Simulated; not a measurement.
# Calculations on C2H4INO

### Relaxation

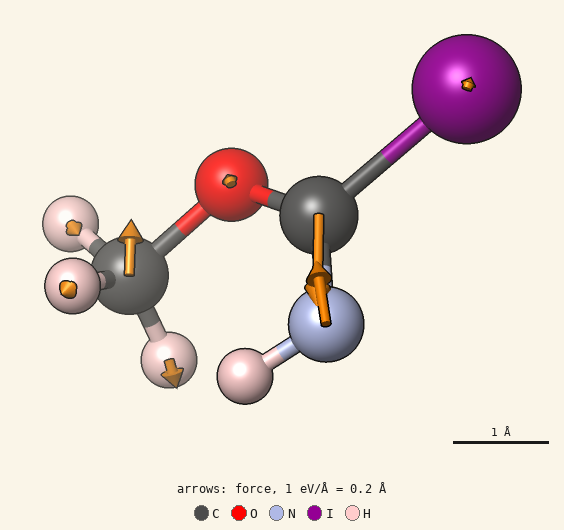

Starting geometry of C$_{2}$H$_{4}$INO with the computed forces as orange arrows. The picture is a ball-and-stick view, seen at a tilt.

The run was meant to prepare an end point of a later path (torsion) calculation, from a guessed geometry; whether the relaxed structure still is that end point isn't judged here.

These are results of an electronic-structure code, RKS PBE/def2-SVP, not measurements. (no spin polarisation; force threshold 0.015 eV/Å; at most 40 steps)

Is this structure relaxed? If not, where do the atoms go?

Answer. It isn't relaxed: the largest force vector, on a C atom, is 5.59 eV/Å. The final displacements follow the starting forces only in part (cosine between the two patterns 0.45). The atom that moves furthest after the best rigid fit is an H atom (0.14 Å). Largest moves by element: H 0.14 Å, I 0.14 Å, C 0.11 Å, O 0.04 Å, N 0.03 Å. Some distances before and after: C–N 1.367 → 1.263 Å, C–I 2.079 → 2.148 Å, C–H 1.063 → 1.112 Å, C–H 1.138 → 1.104 Å. Bond angles that change, for instance: O–C–I 119.0° → 108.0°, C–N–H 105.7° → 113.5°, H–C–H 116.1° → 109.4°. Over 7 geometry steps the energy falls by 0.485 eV. The largest force component goes from 4.1 to 0.0092 eV/Å.

### Relaxation

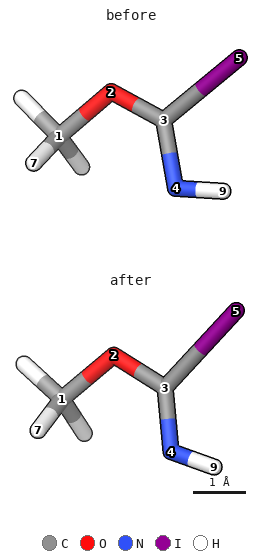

The structure of C2H4INO before (top) and after (bottom) a relaxation, at one scale.

The picture is a stick view, seen at a tilt.

The run was meant to prepare an end point of a later path (torsion) calculation, from a guessed geometry; whether the relaxed structure still is that end point isn't judged here.

All numbers below come from RKS PBE/def2-SVP. Set-up: no spin polarisation; force threshold 0.015 eV/Å; at most 40 steps.

**Summarise the run.**

An H atom moves most after the best rigid fit: 0.28 Å. By element the largest moves are H 0.28 Å, I 0.25 Å, N 0.12 Å, C 0.08 Å, O 0.06 Å. Near-neighbour distances that change, for instance: C–I 2.079 → 2.187 Å, C–N 1.367 → 1.264 Å, C–H 1.063 → 1.109 Å, C–H 1.138 → 1.104 Å. Among the angles between lasting bonds that change: N–C–I 113.4° → 126.4°, O–C–I 119.0° → 108.0°, C–N–H 105.7° → 114.4°. After 5 accepted moves (6 points after the start) the energy has fallen by 64.0 kJ/mol. Largest force component: 4 eV/Å at the start, 0.0087 eV/Å at the end. The line search rejected the trial step at point 4 of the run, counted from 0. Cost: 8.7 s on 2 threads of Intel(R) Xeon(R) 6975P-C (Granite Rapids) (shared host), peak memory 0.17 GiB.

### Path

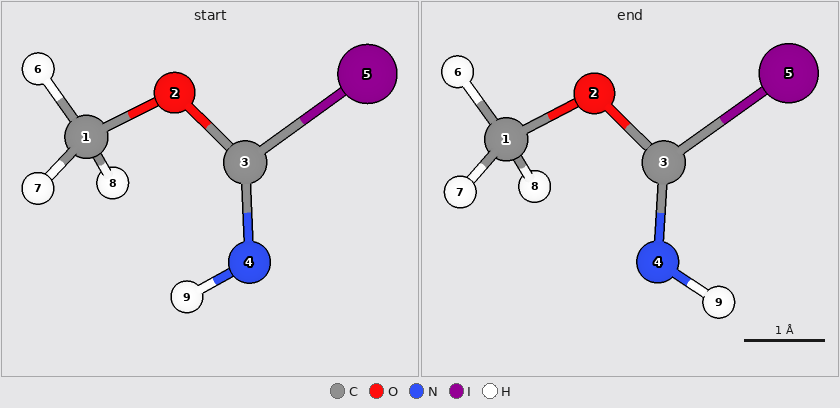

The two relaxed end points of a path for C2H4INO. A ball-and-stick model, seen at a tilt.

All numbers below come from RKS PBE/def2-SVP.

Settings: 5 movable images; climbing image; force threshold 0.05 eV/Å; iteration limit 60.

Start:
```xyz
9

C    -0.9474   -0.7656   -0.0379
O    -0.5833    0.5904   -0.3145
C     0.7039    0.9264   -0.0792
N     1.6889    0.2632    0.3512
I     0.9498    3.0002   -0.5808
H    -2.0200   -0.8489   -0.2873
H    -0.7984   -1.0139    1.0355
H    -0.3671   -1.4766   -0.6655
H     1.4622   -0.7216    0.5615
```

End:
```xyz
9

C    -1.1224   -0.8051   -0.0714
O    -0.6449    0.5328   -0.3123
C     0.6432    0.7353   -0.0416
N     1.4465   -0.1351    0.3992
I     1.1103    2.8234   -0.4943
H    -2.1918   -0.7931   -0.3466
H    -0.9916   -1.0773    0.9952
H    -0.5627   -1.5336   -0.6918
H     2.4021    0.2064    0.5466
```

**What barrier does the band find between them, and by what path?**

The energy climbs by 43.3 kJ/mol to image 3 and then falls by 72.5 kJ/mol, so the end point sits at −29.2 kJ/mol. The motion is an in-plane inversion: the angle C3–N4–H9 opens from 114° to 172° on the way and closes on the other side (114° at the end). No bond forms or breaks between the ends. Among the angles between lasting bonds that change up to the highest image: C3–N4–H9 113.5° → 172.2°, N4–C3–I5 119.8° → 124.6°. The band converged in 10 iterations. The largest component of the band force went from 18 to 0.032 eV/Å. The climbing image converged on the top of the path. Its vibrational analysis gives one imaginary mode (782i cm⁻¹), as a transition state must have.

Energies of the converged images:

```csv
image,path (Å),E (kJ/mol)
0,0.00,0.0
1,0.31,5.1
2,0.61,25.3
3,0.92,43.3
4,1.26,15.8
5,1.60,-18.4
6,1.94,-29.2
```

The geometry at the top of the path:

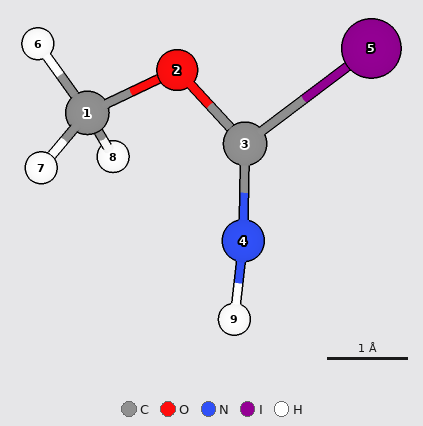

Cost: 53 s on 2 threads of Intel(R) Xeon(R) 6975P-C (Granite Rapids), on a shared host, peak memory 0.16 GiB.
